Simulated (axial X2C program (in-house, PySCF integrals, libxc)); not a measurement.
# MtCa: relativistic diatomic calculation

System: MtCa, single determinant with Ω = 3/2. The distance is the PBE0 minimum at charge 0.
Method: expectation values, HF and Kohn-Sham, two-component X2C with atomic mean-field Coulomb and Gaunt terms, Mt dyall-cv3z, Ca dyall-cv3z (cores contracted) (axial X2C program (in-house, PySCF integrals, libxc)).

**Results in brief**

| quantity | value |
| --- | --- |
| outcome | converged; the levels of theory disagree widely |
| hardware | 1 thread of Arm Neoverse N1, 98 GiB of memory available, shared host |
| wall time | 31 s |
| peak memory | 0.78 GiB |

**Input file**
```
{"zs": [109, 20], "q": 0, "bas": ["dyall-cv3z", "dyall-cv3z"], "r0": 3.0, "levels": ["PBE0", "HF", "PBE50", "LDA", "r2SCAN"], "nst": 2}
```

The line is the task of a batch: nuclear charges, charge, bases, the levels to run, a first guess of the distance and further settings. This report covers the levels named above. The log is that of the reference distance, started from orbitals converged before.

Launched within a batch (the task file carries these settings):
```bash
python <driver script> task.json out
```

**Log**
```
two-component X2C + atomic mean field  PBE0
basis functions 326  fitting functions 1283  grid points 5804
iter        total energy     max residual
   1     -44543.618521139     2.60e-05
   2     -44543.618521156     1.56e-05
   3     -44543.618521179     1.37e-05
   4     -44543.618521184     9.56e-06
converged
one-electron -60780.76207202  Coulomb 16581.10829103  exact exchange -175.70318383  xc functional -541.95997419  nuclear repulsion 430.28956352  atomic mean-field constant -56.59114570
```

**Expectation values by level of theory**

```
                                             quantity    PBE0      HF   PBE50     LDA  r2SCAN
effective field for an electron dipole moment (GV/cm)    −216     406    −283    −169    −235
           field gradient at the first nucleus (a.u.)   −5.85    1.80   −5.90   −6.10   −6.45
          field gradient at the second nucleus (a.u.)  −0.591  −0.710  −0.632  −0.538  −0.567
                           A∥/gI, first nucleus (MHz)    3140   −3530    3510    2750    3950
                          A∥/gI, second nucleus (MHz)     343     249     327     396     358
```

Each column comes from one determinant with 3 or more unpaired spinors, which can mix states, in a basis with contracted cores. The levels disagree widely: the effective field runs from −283 to 406 GV/cm, A∥/gI at the first nucleus runs from −3530 to 3950 MHz and the field gradient at the first nucleus runs from −6.45 to 1.80 a.u. They may not all have settled in the same state, and these values aren't reliable properties of the molecule.

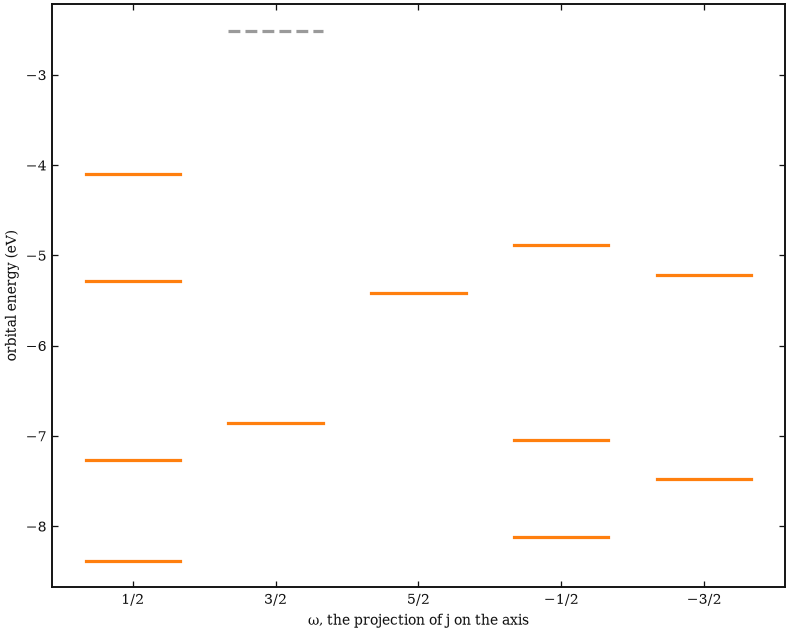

*Orbital energies (PBE0) near the frontier at 2.68 Å, filled (solid) and empty (dashed).*

The highest filled spinor (1/2; 54 % Ca s, 22 % Ca p) lies at −4.10 eV, the lowest empty one (3/2; 83 % Mt d, 10 % Ca d) at −2.52 eV.
